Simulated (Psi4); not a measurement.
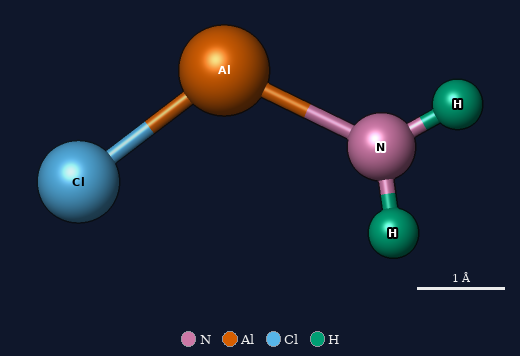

Figure 1. The structure (ball-and-stick view, seen on its broad side). Sticks mark near contacts.

**Single-point calculation, with input and output: AlNH$_{2}$Cl**

System: AlNH$_{2}$Cl, multiplicity 2.
Method: wB97X-D/def2-SVP, UKS (Psi4 1.11).

### The input (job.dat)
```
memory 1.6 GB

molecule geom {
  0 2
  N
  Al 1 2.0297
  Cl 2 2.116054 1 116.6637
  H 1 1.006777 2 124.89908 3 179.97292
  H 1 1.008829 4 110.96273 2 179.9822
  symmetry c1
}

set basis def2-SVP
set reference uks

set reference uhf
set stability_analysis follow
set max_attempts 5
energy('scf')
set reference uks
set stability_analysis none
set guess read
set guess_mix false

e, wfn = energy('wb97x-d', return_wfn=True)
```

Run on 1 thread of Intel Xeon (Granite Rapids), 32 GiB of memory available, shared host.

Command:
```bash
psi4 job.dat job.out -n 1
```

### Log
```
Psi4 1.11 release

   => Loading Basis Set <=

    Name: DEF2-SVP
    Role: ORBITAL
    Keyword: BASIS

         ---------------------------------------------------------
                                   SCF
                              UHF Reference
                        1 Threads,   1525 MiB Core
         ---------------------------------------------------------

  ==> Geometry <==

    Molecular point group: c1
    Full point group: C1

    Geometry (in Angstrom), charge = 0, multiplicity = 2:

       Center              X                  Y                   Z               Mass
    ------------   -----------------  -----------------  -----------------  -----------------
         N            0.000003726348     0.848237025639    -2.023820932756    14.003074004430
         AL           0.000003726348     0.848237025639     0.005879067244    26.981538530000
         CL           0.000003726348    -1.042787067712     0.955464455340    34.968852682000
         H           -0.000386537610     1.673956227665    -2.599830980262     1.007825032230
         H            0.000105706092     0.013242901121    -2.589966455446     1.007825032230

  Running in c1 symmetry.

  Rotational constants: A =      0.78883  B =      0.11104  C =      0.09734 [cm^-1]
  Rotational constants: A =  23648.48334  B =   3328.82336  C =   2918.06832 [MHz]
  Nuclear repulsion =  113.989379261764910

  Charge       = 0
  Multiplicity = 2
  Electrons    = 39
  Nalpha       = 20
  Nbeta        = 19

  ==> Algorithm <==

  SCF Algorithm Type is DF.
  DIIS enabled.
  MOM disabled.
  Fractional occupation disabled.
  Guess Type is SAD.
  Energy threshold   = 1.00e-06
  Density threshold  = 1.00e-06
  Integral threshold = 1.00e-12

  ==> Primary Basis <==

  Basis Set: DEF2-SVP
    Blend: DEF2-SVP
    Number of shells: 28
    Number of basis functions: 60
    Number of Cartesian functions: 63
    Spherical Harmonics?: true
    Max angular momentum: 2

   => Loading Basis Set <=

    Name: (DEF2-SVP AUX)
    Role: JKFIT
    Keyword: DF_BASIS_SCF

  ==> Integral Setup <==

  DFHelper Memory: AOs need 0.011 GiB; user supplied 1.118 GiB.
  SCF_SUBTYPE=INCORE selected. In-core MEM_DF algorithm will be used.
  Using in-core AOs.

  ==> MemDFJK: Density-Fitted J/K Matrices <==

    J tasked:                   Yes
    K tasked:                   Yes
    wK tasked:                   No
    Memory [MiB]:              1144
    Algorithm:                 Core
    Schwarz Cutoff:           1E-12
    Mask sparsity (%):       3.9444
    Fitting Condition:        1E-10

   => Auxiliary Basis Set <=

  Basis Set: (DEF2-SVP AUX)
    Blend: DEF2-UNIVERSAL-JKFIT
    Number of shells: 113
    Number of basis functions: 369
    Number of Cartesian functions: 443
    Spherical Harmonics?: true
    Max angular momentum: 4

  Minimum eigenvalue in the overlap matrix is 3.5435851178E-02.
  Reciprocal condition number of the overlap matrix is 8.0755711792E-03.
    Using symmetric orthogonalization.

  ==> Pre-Iterations <==

  SCF Guess: Superposition of Atomic Densities via on-the-fly atomic UHF (no occupation information).

   -------------------------
    Irrep   Nso     Nmo
   -------------------------
     A         60      60
   -------------------------
    Total      60      60
   -------------------------

  ==> Iterations <==

                           Total Energy        Delta E     RMS |[F,P]|

   @DF-UHF iter SAD:  -755.89579261919209   -7.55896e+02   0.00000e+00
   @DF-UHF iter   1:  -756.70229069189566   -8.06498e-01   7.99934e-03 ADIIS/DIIS
   @DF-UHF iter   2:  -756.77912260940320   -7.68319e-02   5.23894e-03 ADIIS/DIIS
   @DF-UHF iter   3:  -756.82442123981889   -4.52986e-02   5.74675e-04 ADIIS/DIIS
   @DF-UHF iter   4:  -756.82570300449436   -1.28176e-03   1.75954e-04 ADIIS/DIIS
   @DF-UHF iter   5:  -756.82583207695325   -1.29072e-04   4.75122e-05 DIIS
   @DF-UHF iter   6:  -756.82585008913793   -1.80122e-05   1.86208e-05 DIIS
   @DF-UHF iter   7:  -756.82585320765997   -3.11852e-06   8.32083e-06 DIIS
   @DF-UHF iter   8:  -756.82585395066030   -7.43000e-07   4.88736e-06 DIIS
   @DF-UHF iter   9:  -756.82585429491382   -3.44254e-07   2.31983e-06 DIIS
   @DF-UHF iter  10:  -756.82585437100977   -7.60959e-08   7.89745e-07 DIIS
  Energy and wave function converged.

    Wavefunction stable under totally symmetric rotations.
    Lowest totally symmetric eigenvalue: 0.121257
    Lowest UHF->UHF stability eigenvalues:
       A 0.121257

    Stability analysis over.

  ==> Post-Iterations <==

   @Spin Contamination Metric:   4.022872879E-03
   @S^2 Expected:                7.500000000E-01
   @S^2 Observed:                7.540228729E-01
   @S   Expected:                5.000000000E-01
   @S   Observed:                5.000000000E-01

    Orbital Energies [Eh]
    ---------------------

    Alpha Occupied:

       1A   -104.772385     2A    -58.519957     3A    -15.524518
       4A    -10.536195     5A     -8.011802     6A     -8.008220
       7A     -8.008093     8A     -4.947437     9A     -3.265064
      10A     -3.262270    11A     -3.259017    12A     -1.072247
      13A     -1.061146    14A     -0.617390    15A     -0.577652
      16A     -0.511666    17A     -0.462149    18A     -0.461911
      19A     -0.371390    20A     -0.335190

    Alpha Virtual:

      21A      0.053214    22A      0.134175    23A      0.146772
      24A      0.208503    25A      0.249374    26A      0.275501
      27A      0.441387    28A      0.456355    29A      0.483609
      30A      0.543006    31A      0.559376    32A      0.605211
      33A      0.662579    34A      0.791177    35A      0.832537
      36A      0.865682    37A      0.925149    38A      1.050651
      39A      1.055377    40A      1.076780    41A      1.080199
      42A      1.103660    43A      1.103963    44A      1.170759
      45A      1.192835    46A      1.223632    47A      1.242617
      48A      1.335320    49A      1.568836    50A      1.608608
      51A      1.866394    52A      2.024828    53A      2.102011
      54A      2.486773    55A      2.503212    56A      2.837008
      57A      2.969793    58A      3.108089    59A      3.513529
      60A      3.729851

    Beta Occupied:

       1A   -104.771265     2A    -58.514097     3A    -15.520522
       4A    -10.534936     5A     -8.008367     6A     -8.007684
       7A     -8.006648     8A     -4.936004     9A     -3.257584
      10A     -3.255859    11A     -3.250781    12A     -1.063165
      13A     -1.052994    14A     -0.613868    15A     -0.549054
      16A     -0.488010    17A     -0.460930    18A     -0.454102
      19A     -0.371640

    Beta Virtual:

      20A      0.014900    21A      0.093993    22A      0.162003
      23A      0.170703    24A      0.246943    25A      0.259365
      26A      0.278162    27A      0.459060    28A      0.483316
      29A      0.508617    30A      0.594435    31A      0.598915
      32A      0.630852    33A      0.680308    34A      0.805474
      35A      0.838528    36A      0.867382    37A      0.934249
      38A      1.052954    39A      1.057158    40A      1.078651
      41A      1.084378    42A      1.110883    43A      1.111364
      44A      1.176202    45A      1.201805    46A      1.239451
      47A      1.244592    48A      1.343095    49A      1.568861
      50A      1.614209    51A      1.869157    52A      2.026282
      53A      2.104945    54A      2.491389    55A      2.504445
      56A      2.842256    57A      2.971840    58A      3.114835
      59A      3.516111    60A      3.734384

    Final Occupation by Irrep:
              A
    DOCC [    19 ]
    SOCC [     1 ]
    NA   [    20 ]
    NB   [    19 ]

  @DF-UHF Final Energy:  -756.82585437100977

   => Energetics <=

    Nuclear Repulsion Energy =            113.9893792617649098
    One-Electron Energy =               -1274.9272728396140337
    Two-Electron Energy =                 404.1120392068393130
    Total Energy =                       -756.8258543710097683

  UHF NO Occupations:
  HONO-2 :   18  A 1.9994623
  HONO-1 :   19  A 1.9989017
  HONO-0 :   20  A 1.0000000
  LUNO+0 :   21  A 0.0010983
  LUNO+1 :   22  A 0.0005377
  LUNO+2 :   23  A 0.0003164
  LUNO+3 :   24  A 0.0000201

Computation Completed

Properties will be evaluated at   0.000000,   0.000000,   0.000000 [a0]

Properties computed using the SCF density matrix

 Multipole Moments:

 ------------------------------------------------------------------------------------
     Multipole            Electronic (a.u.)      Nuclear  (a.u.)        Total (a.u.)
 ------------------------------------------------------------------------------------

 L = 1.  Multiply by 2.5417464519 to convert [e a0] to [Debye]
 Dipole X            :          0.0001373           -0.0002701           -0.0001328
 Dipole Y            :         -1.0086944            1.7471642            0.7384698
 Dipole Z            :          5.5613291           -5.7395146           -0.1781856
 Magnitude           :                                                    0.7596629

 ------------------------------------------------------------------------------------

	total time  =          1 seconds =       0.02 minutes

   => Loading Basis Set <=

    Name: DEF2-SVP
    Role: ORBITAL
    Keyword: BASIS

   => WB97X-D: Empirical Dispersion <=

    Chai and Head-Gordon Dispersion Correction

        s6 =       1.000000

         ---------------------------------------------------------
                                   SCF
                              UKS Reference
                        1 Threads,   1525 MiB Core
         ---------------------------------------------------------

  ==> Geometry <==

    Molecular point group: c1
    Full point group: C1

    Geometry (in Angstrom), charge = 0, multiplicity = 2:

       Center              X                  Y                   Z               Mass
    ------------   -----------------  -----------------  -----------------  -----------------
         N            0.000003726348     0.848237025639    -2.023820932756    14.003074004430
         AL           0.000003726348     0.848237025639     0.005879067244    26.981538530000
         CL           0.000003726348    -1.042787067712     0.955464455340    34.968852682000
         H           -0.000386537610     1.673956227665    -2.599830980262     1.007825032230
         H            0.000105706092     0.013242901121    -2.589966455446     1.007825032230

  Running in c1 symmetry.

  Rotational constants: A =      0.78883  B =      0.11104  C =      0.09734 [cm^-1]
  Rotational constants: A =  23648.48334  B =   3328.82336  C =   2918.06832 [MHz]
  Nuclear repulsion =  113.989379261764910

  Charge       = 0
  Multiplicity = 2
  Electrons    = 39
  Nalpha       = 20
  Nbeta        = 19

  ==> Algorithm <==

  SCF Algorithm Type is DF.
  DIIS enabled.
  MOM disabled.
  Fractional occupation disabled.
  Guess Type is READ.
  Energy threshold   = 1.00e-06
  Density threshold  = 1.00e-06
  Integral threshold = 1.00e-12

  ==> Primary Basis <==

  Basis Set: DEF2-SVP
    Blend: DEF2-SVP
    Number of shells: 28
    Number of basis functions: 60
    Number of Cartesian functions: 63
    Spherical Harmonics?: true
    Max angular momentum: 2

  ==> DFT Potential <==

   => LibXC <=

    Version 7.1.2

   => Composite Functional: WB97X-D <=

    wB97X-D Hyb-GGA Exchange-Correlation Functional

    Deriv               =              1
    GGA                 =           TRUE
    Meta                =          FALSE

    Exchange Hybrid     =           TRUE
    MP2 Hybrid          =          FALSE

   => Exchange-Correlation Functionals <=

    1.0000   wB97X-D range-separated functional

   => Exact (HF) Exchange <=

    0.7780            HF,LR [omega = 0.2000]
    0.2220               HF

   => LibXC Density Thresholds  <==

    XC_HYB_GGA_XC_WB97X_D:  1.00E-14

   => Molecular Quadrature <=

    Radial Scheme          =       TREUTLER
    Pruning Scheme         =           NONE
    Nuclear Scheme         =       TREUTLER

    Blocking Scheme        =         OCTREE
    BS radius alpha        =              1
    Pruning alpha          =              1
    Radial Points          =             75
    Spherical Points       =            302
    Total Points           =         108651
    Total Blocks           =            883
    Max Points             =            256
    Max Functions          =             59
    Weights Tolerance      =       1.00E-15

   => Loading Basis Set <=

    Name: (DEF2-SVP AUX)
    Role: JKFIT
    Keyword: DF_BASIS_SCF

   => Loading Basis Set <=

    Name: DEF2-SVP
    Role: ORBITAL
    Keyword: BASIS

  Reading orbitals from file scr/job.geom.4092.180.npy, no projection.

  ==> Integral Setup <==

  DFHelper Memory: AOs need 0.030 GiB; user supplied 0.975 GiB.
  SCF_SUBTYPE=INCORE selected. In-core MEM_DF algorithm will be used.
  Using in-core AOs.

  ==> MemDFJK: Density-Fitted J/K Matrices <==

    J tasked:                   Yes
    K tasked:                   Yes
    wK tasked:                  Yes
    Omega:                2.000E-01
    Memory [MiB]:               998
    Algorithm:                 Core
    Schwarz Cutoff:           1E-12
    Mask sparsity (%):       3.9444
    Fitting Condition:        1E-10

   => Auxiliary Basis Set <=

  Basis Set: (DEF2-SVP AUX)
    Blend: DEF2-UNIVERSAL-JKFIT
    Number of shells: 113
    Number of basis functions: 369
    Number of Cartesian functions: 443
    Spherical Harmonics?: true
    Max angular momentum: 4

  Cached 100.0% of DFT collocation blocks in 0.143 [GiB].

  Minimum eigenvalue in the overlap matrix is 3.5435851178E-02.
  Reciprocal condition number of the overlap matrix is 8.0755711792E-03.
    Using symmetric orthogonalization.

  ==> Pre-Iterations <==

  SCF Guess: Orbitals guess was supplied from a previous computation.

   -------------------------------------------------------
    Irrep   Nso     Nmo     Nalpha   Nbeta   Ndocc  Nsocc
   -------------------------------------------------------
     A         60      60      20      19      19       1
   -------------------------------------------------------
    Total      60      60      20      19      19       1
   -------------------------------------------------------

  ==> Iterations <==

                           Total Energy        Delta E     RMS |[F,P]|

   @DF-UKS iter   0:  -758.32239282750356   -7.58322e+02   3.16709e-03
   @DF-UKS iter   1:  -758.33386588018288   -1.14731e-02   4.21596e-04 ADIIS/DIIS
   @DF-UKS iter   2:  -758.33446341036858   -5.97530e-04   3.87990e-04 ADIIS/DIIS
   @DF-UKS iter   3:  -758.33472196886487   -2.58558e-04   8.65324e-05 DIIS
   @DF-UKS iter   4:  -758.33478144746732   -5.94786e-05   4.16162e-05 DIIS
   @DF-UKS iter   5:  -758.33479081459893   -9.36713e-06   1.13027e-05 DIIS
   @DF-UKS iter   6:  -758.33479235283801   -1.53824e-06   3.75105e-06 DIIS
   @DF-UKS iter   7:  -758.33479246118884   -1.08351e-07   1.57332e-06 DIIS
   @DF-UKS iter   8:  -758.33479247517278   -1.39839e-08   5.09934e-07 DIIS
  Energy and wave function converged.

  ==> Post-Iterations <==

   Electrons on quadrature grid:
      Nalpha   =   20.0000104182 ; deviation = 1.042e-05
      Nbeta    =   19.0000104020 ; deviation = 1.040e-05
      Ntotal   =   39.0000208202 ; deviation = 2.082e-05

   @Spin Contamination Metric:   2.217403534E-03
   @S^2 Expected:                7.500000000E-01
   @S^2 Observed:                7.522174035E-01
   @S   Expected:                5.000000000E-01
   @S   Observed:                5.000000000E-01

    Orbital Energies [Eh]
    ---------------------

    Alpha Occupied:

       1A   -101.659171     2A    -56.228869     3A    -14.415355
       4A     -9.567423     5A     -7.318392     6A     -7.313309
       7A     -7.313171     8A     -4.294660     9A     -2.838288
      10A     -2.836567    11A     -2.832913    12A     -0.902009
      13A     -0.889063    14A     -0.544929    15A     -0.512751
      16A     -0.451152    17A     -0.409956    18A     -0.407456
      19A     -0.317994    20A     -0.297341

    Alpha Virtual:

      21A      0.022338    22A      0.101592    23A      0.104088
      24A      0.171935    25A      0.205995    26A      0.226905
      27A      0.372166    28A      0.375825    29A      0.397219
      30A      0.453429    31A      0.465395    32A      0.504745
      33A      0.555490    34A      0.663003    35A      0.708262
      36A      0.713677    37A      0.769851    38A      0.873358
      39A      0.879575    40A      0.897692    41A      0.909694
      42A      0.925339    43A      0.939679    44A      0.989667
      45A      1.021256    46A      1.046554    47A      1.062211
      48A      1.157526    49A      1.387332    50A      1.407963
      51A      1.674686    52A      1.826710    53A      1.905136
      54A      2.236727    55A      2.255082    56A      2.572878
      57A      2.697224    58A      2.833269    59A      3.213611
      60A      3.419353

    Beta Occupied:

       1A   -101.658353     2A    -56.225806     3A    -14.412919
       4A     -9.566487     5A     -7.316070     6A     -7.312750
       7A     -7.312106     8A     -4.290918     9A     -2.835576
      10A     -2.832039    11A     -2.829439    12A     -0.896630
      13A     -0.884396    14A     -0.542246    15A     -0.496121
      16A     -0.436915    17A     -0.408227    18A     -0.402146
      19A     -0.315678

    Beta Virtual:

      20A     -0.069212    21A      0.038139    22A      0.106972
      23A      0.115239    24A      0.181761    25A      0.210092
      26A      0.228833    27A      0.381525    28A      0.387922
      29A      0.410326    30A      0.490013    31A      0.496033
      32A      0.529443    33A      0.573127    34A      0.675336
      35A      0.713117    36A      0.717787    37A      0.775405
      38A      0.875756    39A      0.881580    40A      0.900256
      41A      0.916479    42A      0.931759    43A      0.943771
      44A      0.993277    45A      1.027663    46A      1.054742
      47A      1.065140    48A      1.162926    49A      1.387916
      50A      1.412448    51A      1.677411    52A      1.828216
      53A      1.907759    54A      2.240577    55A      2.257047
      56A      2.578106    57A      2.700024    58A      2.839866
      59A      3.216794    60A      3.424132

    Final Occupation by Irrep:
              A
    DOCC [    19 ]
    SOCC [     1 ]
    NA   [    20 ]
    NB   [    19 ]

  @DF-UKS Final Energy:  -758.33479247517278

   => Energetics <=

    Nuclear Repulsion Energy =            113.9893792617649098
    One-Electron Energy =               -1275.2304501727492152
    Two-Electron Energy =                 442.3504800348810022
    DFT Exchange-Correlation Energy =     -39.4432501260531225
    Empirical Dispersion Energy =          -0.0009514730163042
    VV10 Nonlocal Energy =                  0.0000000000000000
    Total Energy =                       -758.3347924751727760

  UHF NO Occupations:
  HONO-2 :   18  A 1.9997169
  HONO-1 :   19  A 1.9993898
  HONO-0 :   20  A 1.0000000
  LUNO+0 :   21  A 0.0006102
  LUNO+1 :   22  A 0.0002831
  LUNO+2 :   23  A 0.0001844
  LUNO+3 :   24  A 0.0000086

Computation Completed

Properties will be evaluated at   0.000000,   0.000000,   0.000000 [a0]

Properties computed using the SCF density matrix

 Multipole Moments:

 ------------------------------------------------------------------------------------
     Multipole            Electronic (a.u.)      Nuclear  (a.u.)        Total (a.u.)
 ------------------------------------------------------------------------------------

 L = 1.  Multiply by 2.5417464519 to convert [e a0] to [Debye]
 Dipole X            :          0.0001458           -0.0002701           -0.0001243
 Dipole Y            :         -1.1302324            1.7471642            0.6169319
 Dipole Z            :          5.4131617           -5.7395146           -0.3263530
 Magnitude           :                                                    0.6979335

 ------------------------------------------------------------------------------------

	total time  =          2 seconds =       0.03 minutes

    Psi4 run time: 0:00:03.76
```

### Key numbers

- outcome: converged
- total energy: −758.334792 hartree
- dispersion energy: −0.000951 hartree
- basis functions: 60
- ⟨S²⟩: 0.752
- dipole moment: 1.77 D
- wall time: 4.8 s
- peak memory: 0.38 GiB
